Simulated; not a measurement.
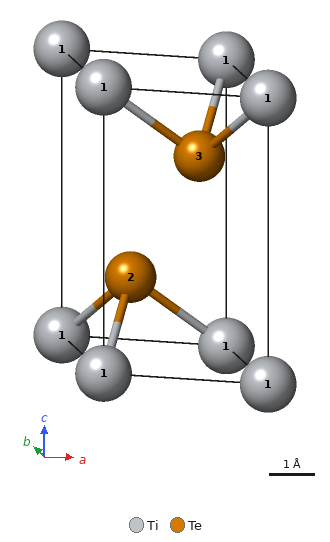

Fig. 1: The structure as given in the input (ball-and-stick view of the cell of the calculation, seen slightly off an axis; atoms are numbered from 1 in the order of the input).

## Single-point calculation of TiTe₂

The run: single-point calculation of TiTe₂ (P-3m1, 3 atoms in the cell). Method and program: DFT r2SCAN, spin-orbit coupling, plane waves, PAW.

It belongs to a series of runs on one base structure; here: volume × 1.05, atoms carried along. Figures and captions count atoms from 1; the log counts them from 0 in places.

### The input
```yaml
crystal:
  lattice:
    - [3.8399642273, 0.0, 0.0]
    - [-1.9199821137, 3.3255065705, 0.0]
    - [0.0, 0.0, 6.6009801721]
  atoms:
    - { symbol: Ti, position: [0.0, 0.0, 0.0] }
    - { symbol: Te, position: [0.3333333333, 0.6666666667, 0.260000878] }
    - { symbol: Te, position: [0.6666666667, 0.3333333333, 0.739999122] }
basis:
  ecutwfc: 500
  ecutrho_ratio: 4
kpoints:
  mp_grid: { grid: [6, 6, 4] }
hamiltonian:
  xc: r2scan
scf:
  occupations: { method: gaussian, width: 0.05 }
output:
  forces: true
  stress: true
  eigenvalues: true
  populations: true
  topological_invariants: true
magnetization:
  noncollinear: true
  spin_orbit: true
```

Hardware: 4 threads of AMD EPYC (Zen 3), 189 GiB of memory available, shared host.

Launched with:
```bash
dft run input.yaml --threads 4 --pin off --max-ram 9216MiB --backend cpu --events-out ev --progress --plain --runs-dir out
```

### Output
```
band count auto-derived: 66 (N_el = 44.0; filled up to band 44; 54 without output.topological_invariants, output.pair_interaction, output.eigenstates.de_dk, output.active_space.bands or, under a hybrid functional, output.transmission)
Engine: dft, x86_64-unknown-linux-gnu
Pseudopotentials: kind: paw_fr
Pseudopotential: Ti, paw_fr, valence charge 12, recommended cutoff 500 eV (meta_gga), Ti.paw#standard-fr
Pseudopotential: Te, paw_fr, valence charge 16, recommended cutoff 500 eV (meta_gga), Te.paw#standard-fr
Functional definition: r2SCAN
  parameter k0 = 0.174
  parameter k1 = 0.065
  parameter a1 = 4.9479
  exchange = r2scan_x(k0 = k0, k1 = k1, a1 = a1)
  correlation = r2scan_c
non-collinear run that drives no moment, with spin-orbit: no starting moment large enough to seed its density (crystal.atoms[].spin), no starting occupations that ask for one, no magnetisation constraint and no magnetic field, so the semilocal B_xc is pinned to zero
Crystal: 3 atoms, lattice volume = 84.293 Å³
Basis set: ecut = 500 eV, 2071 PW (Γ), exchange–correlation on 120×120×200 points (64 copies of the dense FFT grid, shifted against one another)
Bands: 66, of which v1, the nominal top of the filled ones, is band 44 counted from 1 (43 counted from 0)
Symmetry: 12 space group operations + 12 with time reversal
Magnetic group: BNS 164.86 (UNI 1316), of the structure as read, at distance tolerance 4.4e-5 Å
k-points: 24 of 144
Projection manifold: j_resolved (fully-relativistic pseudo-atomic orbitals)
Non-local potential: Ti, projectors of the file, l = 0: 3, l = 1: 4, l = 2: 6, l = 3: 2
Non-local potential: Te, projectors of the file, l = 0: 2, l = 1: 4, l = 2: 4, l = 3: 4
PAW form: soft (Blöchl's): semilocal exchange-correlation on the pseudo side does not see the compensation charge
PAW frozen core: Ti, regenerated for the run's functional (the file was generated under x = pbe(κ = 0.804, μ = 0.2195149727645171), c = pbe(β = 0.06672455060314922))
PAW frozen core: Te, regenerated for the run's functional (the file was generated under x = pbe(κ = 0.804, μ = 0.2195149727645171), c = pbe(β = 0.06672455060314922))
PAW one-centre angular grid: Ti, 590 points (default); XC on 323 of its mesh's 2605 points in the sphere
PAW one-centre angular grid: Te, 590 points (default); XC on 224 Gauss nodes
Initial density: superposition of atomic densities (chi_scale 0.1, normalization cell, long waves kept (reshape's long-wave potential 0.05 eV rms))
Initial wavefunctions: pseudopotential atomic-orbital guess
Functional: x = r2scan, c = r2scan; τ floored in thin density (d = 2e-4 eV/Å³)
SCF iter   1: F=—  HF=-16474.360845 eV  |F-HF|=—  |Δ(HF+E_count)|=         —  Δρ=8.50e-2  dr2=1.96e1  dr2_τ=6.34e-2  dr2_m=0.00e0 (ungated)  ethr=3.10e-3  |M|=0.00e0 ∫|m|=0.00e0 μB  |m|>n=0.0e0 m-floor=0.0e0 τ_xc=0.0e0  β_m=0.30  ⟨swp⟩=8.2  Hψ=4152  notcnv=0  defer=166
preconditioner: auto → Kerker (q_TF=auto, 2.448 Å⁻¹)  [metal: Δε(μ)=0.031 eV  Ē_g=9.480 eV  σ=0.050 eV  W_gap=0.33  n_scr=22 (ndim 8)  ℏωp=16.2 eV  f_vac=0.006  D(μ)=3.35/eV (n_scr^D=22)]
spin=Noncollinear: Kerker preconditioning applied to the charge; magnetization (m_x, m_y, m_z) channels mix plain (no charge-response kernel on spin).
SCF iter   2: F=—  HF=-16473.093812 eV  |F-HF|=—  |Δ(HF+E_count)|=    1.27e0  Δρ=3.34e-2  dr2=1.68e0  dr2_τ=5.24e-2  dr2_m=0.00e0 (ungated)  ethr=3.10e-3  |M|=0.00e0 ∫|m|=0.00e0 μB  |m|>n=0.0e0 m-floor=0.0e0 τ_xc=0.0e0  β_m=0.29  ⟨swp⟩=2.8  Hψ=1301  notcnv=0  defer=354
SCF iter   3: F=—  HF=-16473.129795 eV  |F-HF|=—  |Δ(HF+E_count)|=   3.60e-2  Δρ=2.23e-2  dr2=1.31e0  dr2_τ=1.28e-3  dr2_m=0.00e0 (ungated)  ethr=3.10e-3  |M|=0.00e0 ∫|m|=0.00e0 μB  |m|>n=0.0e0 m-floor=0.0e0 τ_xc=0.0e0  β_m=0.39  ⟨swp⟩=2.0  Hψ=780  notcnv=0  defer=354
SCF iter   4: F=—  HF=-16472.969335 eV  |F-HF|=—  |Δ(HF+E_count)|=   1.60e-1  Δρ=8.54e-3  dr2=3.80e-1  dr2_τ=7.99e-4  dr2_m=0.00e0 (ungated)  ethr=2.98e-3  |M|=0.00e0 ∫|m|=0.00e0 μB  |m|>n=0.0e0 m-floor=0.0e0 τ_xc=0.0e0  β_m=0.62  ⟨swp⟩=2.0  Hψ=845  notcnv=0  defer=354
SCF iter   5: F=—  HF=-16472.926081 eV  |F-HF|=—  |Δ(HF+E_count)|=   4.33e-2  Δρ=6.16e-3  dr2=5.25e-2  dr2_τ=2.90e-4  dr2_m=0.00e0 (ungated)  ethr=8.64e-4  |M|=0.00e0 ∫|m|=0.00e0 μB  |m|>n=0.0e0 m-floor=0.0e0 τ_xc=0.0e0  β_m=0.81  ⟨swp⟩=2.3  Hψ=882  notcnv=0  defer=346
SCF iter   6: F=—  HF=-16472.922800 eV  |F-HF|=—  |Δ(HF+E_count)|=   3.28e-3  Δρ=1.30e-3  dr2=4.19e-3  dr2_τ=1.48e-5  dr2_m=0.00e0 (ungated)  ethr=1.19e-4  |M|=0.00e0 ∫|m|=0.00e0 μB  |m|>n=0.0e0 m-floor=0.0e0 τ_xc=0.0e0  β_m=0.88  ⟨swp⟩=2.0  Hψ=872  notcnv=0  defer=348
SCF iter   7: F=—  HF=-16472.922686 eV  |F-HF|=—  |Δ(HF+E_count)|=   1.15e-4  Δρ=4.29e-4  dr2=3.30e-4  dr2_τ=8.66e-7  dr2_m=0.00e0 (ungated)  ethr=9.52e-6  |M|=0.00e0 ∫|m|=0.00e0 μB  |m|>n=0.0e0 m-floor=0.0e0 τ_xc=0.0e0  β_m=0.93  ⟨swp⟩=2.1  Hψ=824  notcnv=0  defer=344
SCF iter   8: F=—  HF=-16472.922718 eV  |F-HF|=—  |Δ(HF+E_count)|=   3.26e-5  Δρ=1.28e-4  dr2=2.37e-5  dr2_τ=4.67e-8  dr2_m=0.00e0 (ungated)  ethr=7.50e-7  |M|=0.00e0 ∫|m|=0.00e0 μB  |m|>n=0.0e0 m-floor=0.0e0 τ_xc=0.0e0  β_m=0.97  ⟨swp⟩=2.0  Hψ=748  notcnv=0  defer=344
SCF iter   9: F=—  HF=-16472.922655 eV  |F-HF|=—  |Δ(HF+E_count)|=   6.28e-5  Δρ=5.84e-5  dr2=5.25e-6  dr2_τ=2.60e-8  dr2_m=0.00e0 (ungated)  ethr=5.40e-8  |M|=0.00e0 ∫|m|=0.00e0 μB  |m|>n=0.0e0 m-floor=0.0e0 τ_xc=0.0e0  β_m=0.98  ⟨swp⟩=2.4  Hψ=1037  notcnv=0  defer=344
SCF iter  10: F=—  HF=-16472.922656 eV  |F-HF|=—  |Δ(HF+E_count)|=   2.65e-7  Δρ=1.49e-5  dr2=2.07e-7  dr2_τ=2.63e-9  dr2_m=0.00e0 (ungated)  ethr=1.19e-8  |M|=0.00e0 ∫|m|=0.00e0 μB  |m|>n=0.0e0 m-floor=0.0e0 τ_xc=0.0e0  β_m=0.96  ⟨swp⟩=2.8  Hψ=1064  notcnv=0  defer=344
SCF iter  11: F=-16472.922656 eV  HF=-16472.922656 eV  |F-HF|=9.89e-9  |Δ(HF+E_count)|=   6.64e-8  Δρ=5.51e-6  dr2=4.48e-8  dr2_τ=1.74e-10  dr2_m=0.00e0 (ungated)  ethr=2.27e-10  |M|=0.00e0 ∫|m|=0.00e0 μB  |m|>n=0.0e0 m-floor=0.0e0 τ_xc=0.0e0  ⟨swp⟩=13.5  Hψ=4463  notcnv=0
Converged-ψ floor refinement (derivative, response, wavefunction or occupation consumer): ⟨swp⟩=7.2  Hψ=6341  notcnv=0
SCF 1 converged in 11 iterations: F = -16472.922656 eV  dr2 = 4.48e-8
  greatest PAW one-centre occupation: 1.000 electrons in one spin orbital (limit 2), on the Ti atom at site 0 (counted from 0), in its partial waves of l = 1
```

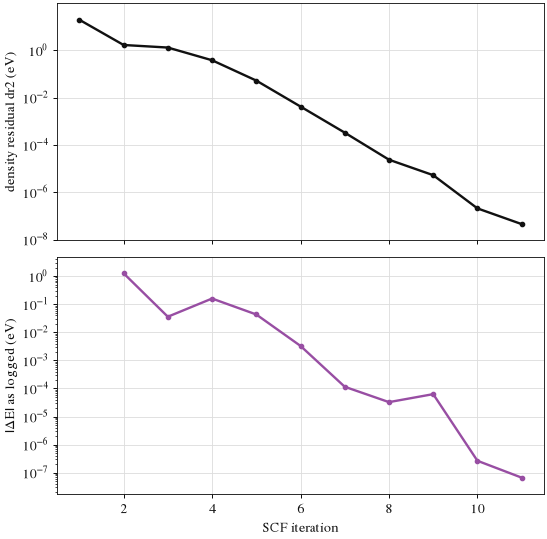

Fig. 2: Convergence of the self-consistent field: density residual dr2 and size of the energy change against the SCF iteration. The residual falls at every step.

```
NSCF: frozen V_eff on 21 k-points
NSCF: frozen V_eff on 6 k-points
SCF converged after 11 iterations
Magnetization: |M| = 0.0000 μB,  M = (+0.0000, +0.0000, +0.0000) μB
Absolute magnetization: 0.0000 μB (∫|m|)
  site 0: m = (+0.0000, +0.0000, +0.0000) μB, |m| = 0.0000 μB  (R = 1.16 Å)
  site 1: m = (+0.0000, +0.0000, +0.0000) μB, |m| = 0.0000 μB  (R = 1.16 Å)
  site 2: m = (+0.0000, +0.0000, +0.0000) μB, |m| = 0.0000 μB  (R = 1.16 Å)
Free energy (F): -16472.922656 eV
Harris-Foulkes:  -16472.922656 eV  (|F-HF|=9.89e-9)
Internal energy: -16472.919076 eV  (E = F + TS)
E sigma→0 (E₀):  -16472.920866 eV
Entropy (-TS):   -0.003580 eV (-1.193 meV/atom)
Fermi energy:    9.533979 eV
--- Per-component energies (eV) ---
  E_band       = -736.116810
  E_kinetic    = 631.531194
  E_local      = -3572.175679  (includes V_loc(G=0)·N_el)
  E_nonlocal   = -612.000524
  E_hartree    = 2056.683221
  E_xc         = -323.526756
  E_vxc        = -355.938475  (∫ρ·V_xc dr)
  E_paw        = -10406.755189  (= ΣΔE_a)
  E_vpaw       = -963.465405  (= ΣTr[D̂ρ^β])
  E_aug_tail   = 0.000015  (compensation charges beyond the density's cutoff)
  E_vtau       = 22.566748  (kinetic-family band-sum trace: ∫τ·v_τ [+ j·A + Jᵃ·Aᵃ] dr)
  E_ewald      = -4247.017350
  E_core_change = 0.341993  (= ΣΔE_core)
  E_smearing   = -0.003580  (= −TS)
  E_closure    = -0.000000  (closes the sum)
  Σ components = -16472.922656   (vs F -16472.922656, Δ=0.00e0)
--- Forces (eV/Å), atoms counted from 1 ---
  atom   1  Ti     0.00000000    -0.00000000     0.00000000
  atom   2  Te     0.00000000    -0.00000000    -0.43503442
  atom   3  Te    -0.00000000     0.00000000     0.43503442
  max |Σ_I F_I| component: 4.73e-30 eV/Å
--- Stress (GPa, compression-positive) ---
       -1.483292       0.000000      -0.000000
        0.000000      -1.483292       0.000000
       -0.000000       0.000000      -1.498079
  P = ⅓ Tr σ = -1.4882 GPa (-14.882 kbar)
--- Band table (eV; the first three rows and the last of 24) ---
  k-point 0: bands = ["-50.6597", "-50.6597", "-28.6741", "-28.6741", "-28.6723", "-28.6723", "-28.6547", "-28.6547", "-28.6539", "-28.6539", "-27.2226", "-27.2226", "-27.2121", "-27.2121", "-27.2025", "-27.2025", "-27.1993", "-27.1993", "-27.1864", "-27.1864", "-27.1859", "-27.1859", "-26.2550", "-26.2550", "-25.6167", "-25.6167", "-25.5984", "-25.5984", "-3.2037", "-3.2037", "-1.7484", "-1.7484", "4.2522", "4.2522", "7.4495", "7.4495", "7.7308", "7.7308", "9.3913", "9.3913", "9.8898", "9.8898", "9.8900", "9.8900", "9.9863", "9.9863", "10.3941", "10.3941", "10.6732", "10.6732", "12.2427", "12.2427", "12.6426", "12.6426", "15.0170", "15.0170", "15.8389", "15.8389", "17.5271", "17.5271", "17.5451", "17.5451", "18.7395", "18.7395", "20.1461", "20.1461"]
  k-point 1: bands = ["-50.6597", "-50.6597", "-28.6743", "-28.6743", "-28.6721", "-28.6721", "-28.6552", "-28.6552", "-28.6533", "-28.6533", "-27.2229", "-27.2229", "-27.2120", "-27.2120", "-27.2037", "-27.2037", "-27.1981", "-27.1981", "-27.1867", "-27.1867", "-27.1855", "-27.1855", "-26.2550", "-26.2550", "-25.6168", "-25.6168", "-25.5984", "-25.5984", "-3.0523", "-3.0523", "-2.0179", "-2.0179", "4.8629", "4.8629", "7.4821", "7.4821", "7.7589", "7.7589", "8.3225", "8.3225", "9.8568", "9.8568", "9.8858", "9.8858", "9.9075", "9.9075", "10.4943", "10.4943", "10.5240", "10.5240", "12.4210", "12.4210", "12.8432", "12.8432", "15.1781", "15.1781", "16.7260", "16.7260", "17.4637", "17.4637", "17.4811", "17.4811", "18.1526", "18.1526", "19.4131", "19.4131"]
  k-point 2: bands = ["-50.6597", "-50.6597", "-28.6745", "-28.6745", "-28.6719", "-28.6719", "-28.6556", "-28.6556", "-28.6530", "-28.6530", "-27.2232", "-27.2232", "-27.2118", "-27.2118", "-27.2045", "-27.2045", "-27.1973", "-27.1973", "-27.1868", "-27.1868", "-27.1851", "-27.1851", "-26.2550", "-26.2550", "-25.6168", "-25.6168", "-25.5984", "-25.5984", "-2.7547", "-2.7547", "-2.4237", "-2.4237", "6.0524", "6.0524", "6.8236", "6.8236", "7.5333", "7.5333", "7.7883", "7.7883", "9.7311", "9.7311", "9.8827", "9.8827", "9.8869", "9.8869", "10.3895", "10.3895", "10.5512", "10.5512", "12.5876", "12.5876", "13.0342", "13.0342", "15.4107", "15.4107", "16.9115", "16.9115", "17.3739", "17.3739", "17.3940", "17.3940", "18.9388", "18.9388", "19.0294", "19.0294"]
  k-point 23: bands = ["-50.6574", "-50.6574", "-28.6711", "-28.6711", "-28.6691", "-28.6691", "-28.6545", "-28.6545", "-28.6533", "-28.6533", "-27.2183", "-27.2183", "-27.2079", "-27.2079", "-27.2060", "-27.2060", "-27.1999", "-27.1999", "-27.1850", "-27.1850", "-27.1827", "-27.1827", "-26.2650", "-26.2650", "-25.6459", "-25.6459", "-25.5915", "-25.5915", "-1.2269", "-1.2269", "-1.2238", "-1.2238", "5.2380", "5.2380", "5.4387", "5.4387", "5.6635", "5.6635", "6.2818", "6.2818", "7.5800", "7.5800", "7.6608", "7.6608", "10.5206", "10.5206", "10.5212", "10.5212", "10.5849", "10.5849", "12.2691", "12.2691", "12.3427", "12.3427", "15.4907", "15.4907", "15.4963", "15.4963", "16.2443", "16.2443", "16.5973", "16.5973", "19.6884", "19.6884", "20.0827", "20.0827"]
--- Löwdin populations: 3 sites ---
  site symbol       q [e]
     0     Ti     11.3584
     1     Te     16.2289
     2     Te     16.2289
  spilling = 0.004179 (of n_electrons = 44.000000)
--- Topological invariants of the lowest 44 bands, as many as the electrons (of this functional, at the state reached) ---
  no Z2 indices: the filled and the empty bands are not found separated everywhere
  by the parities at the time-reversal-invariant momenta: Z2 = 1;(001), if the filled and the empty bands are apart between them
  bands 44 and 45 are not found separated in these cells of the mesh, within one of each symmetry-equivalent set of those that the search began with, neighbours on one line: 3
    smallest gap kept 3.53e-4 eV, known to 1.2e-3 eV, at k = (0.0000, 0.0039, 0.4922) in reciprocal vectors, cells: 3
  where that gap is no wider than the gaps at the run's k-points are known to, converge the SCF further (scf.convergence.dr2_threshold)
  smallest direct gap kept (no minimum is searched for): 3.53e-4 eV, known to 1.2e-3 eV, at k = (0.0000, 0.0039, 0.4922) in reciprocal vectors
  plane       ν
  k1 = 0      –   in a cell that reaches it, or an image of one, bands 44 and 45 are not found separated: smallest gap kept 3.53e-4 eV, known to 1.2e-3 eV, at k = (0.0000, 0.0039, 0.4922) in reciprocal vectors
  k1 = 1/2    0
  k2 = 0      –   in a cell that reaches it, or an image of one, bands 44 and 45 are not found separated: smallest gap kept 3.53e-4 eV, known to 1.2e-3 eV, at k = (0.0000, 0.0039, 0.4922) in reciprocal vectors
  k2 = 1/2    0
  k3 = 0      0
  k3 = 1/2    –   in a cell that reaches it, or an image of one, bands 44 and 45 are not found separated: smallest gap kept 3.53e-4 eV, known to 1.2e-3 eV, at k = (0.0000, 0.0039, 0.4922) in reciprocal vectors
```

### File populations.tsv
```
# site	symbol	l	j	q
# orbitals = lowdin
# n_electrons = 44.000000
# spilling = 0.004179
0	Ti	0_3S	0.5	1.959542
0	Ti	0_4S	0.5	0.604518
0	Ti	1_3P	0.5	1.999115
0	Ti	1_3P	1.5	3.997900
0	Ti	2_3D	1.5	1.197117
0	Ti	2_3D	2.5	1.600166
1	Te	0_5S	0.5	1.848172
1	Te	1_5P	0.5	1.546436
1	Te	1_5P	1.5	2.836192
1	Te	2_4D	1.5	3.999265
1	Te	2_4D	2.5	5.998826
2	Te	0_5S	0.5	1.848172
2	Te	1_5P	0.5	1.546436
2	Te	1_5P	1.5	2.836192
2	Te	2_4D	1.5	3.999265
2	Te	2_4D	2.5	5.998826
```

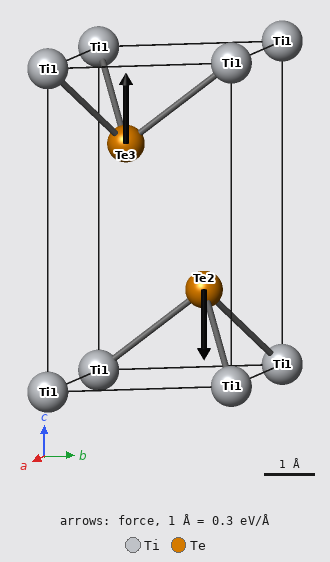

Fig. 3: Forces on the atoms as black arrows (ball-and-stick view of the cell of the calculation, seen slightly off an axis; atoms are numbered from 1 in the order of the input). The largest act on Te2, Te3 (0.44 eV/Å). The geometry is not a stationary point of this energy.

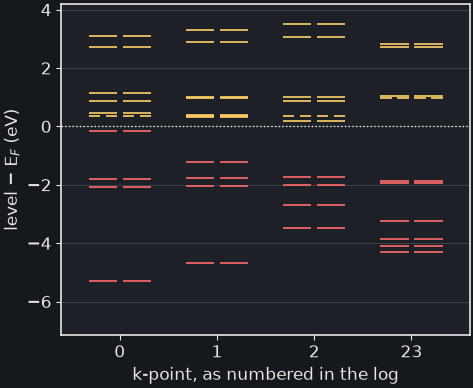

Fig. 4: Kohn–Sham levels near the Fermi level (dotted) at the few k-points that the log prints; levels within 0.02 eV of each other stand side by side. The system is metallic on the full mesh.

### Summary

- outcome: converged
- space group (tolerance 0.01 Å): P-3m1 (164)
- electrons treated: 44
- free energy: −16472.9227 eV
- Fermi energy: 9.534 eV
- gap on the k-point mesh: none (metallic)
- net moment of the cell: 0.00 μB
- integrated absolute moment: 0.00 μB
- pressure: −1.49 GPa
- largest force (length of the vector): 0.435 eV/Å
- wall time: 4.9 min (CPU time 16 min)
- peak memory: 2 GiB
